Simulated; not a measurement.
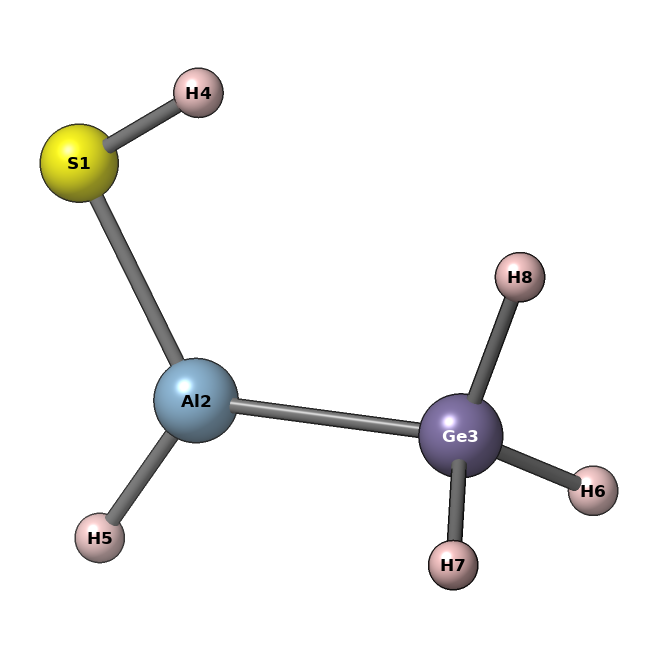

Numbered structure. The geometry was computed by an optimisation with PBE0-D4/def2-TZVP. No frequency run is at hand to confirm it as a minimum.

Question: How are the neighbours of atom 1 arranged?

Answer: S1 has 2 neighbours (Al2 at 2.18, H4 at 1.34 Å); the arrangement is bent.

Question: How are the neighbours of atom 3 arranged?

Answer: Ge3 has 4 neighbours (Al2 at 2.47, H6 at 1.54, H7 at 1.54, H8 at 1.54 Å); the arrangement is tetrahedral.

Question: Describe the coordination of atom 2.

Answer: Al2 has 3 neighbours (S1 at 2.18, Ge3 at 2.47, H5 at 1.58 Å); the arrangement is trigonal planar.

Run time: the PBE0-D4/def2-TZVP relaxation behind this (8 atoms in its input) took 69 s of wall time on 2 threads (processor not recorded). The program was a development build.
